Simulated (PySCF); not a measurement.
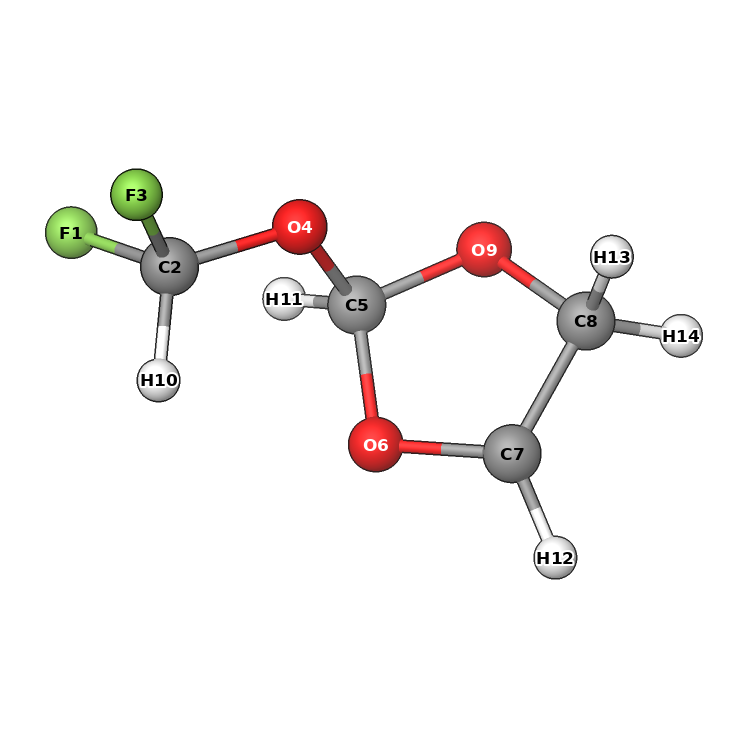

State: neutral, doublet. The computed structure is the end point of a GFN2-xTB optimisation. No frequency run is at hand to confirm it as a minimum. Level of theory: UKS B3LYP, pcH-1 on C F H O, non-relativistic (PySCF 2.14.0).

Give the isotropic hyperfine couplings (Fermi-contact term alone) of F1, C2, F3, O4, C5, O6, C7, C8, O9, H10, H11, H12, H13, H14.

| atom | isotope | a_iso (MHz) |
| --- | --- | --- |
| F1 | 19F | −0.3 |
| C2 | 13C | 0.7 |
| F3 | 19F | 0.0 |
| O4 | 17O | −0.9 |
| C5 | 13C | −4.1 |
| O6 | 17O | −20.9 |
| C7 | 13C | 180.2 |
| C8 | 13C | −13.9 |
| O9 | 17O | 0.6 |
| H10 | 1H | 0.0 |
| H11 | 1H | 0.9 |
| H12 | 1H | −21.9 |
| H13 | 1H | 100.3 |
| H14 | 1H | 70.7 |

Timing: the PySCF run behind this (14 atoms in its input) took 2.1 min (wall time) on one thread of AMD EPYC, with a peak memory of 0.96 GiB. The host was shared, so the time is rough.
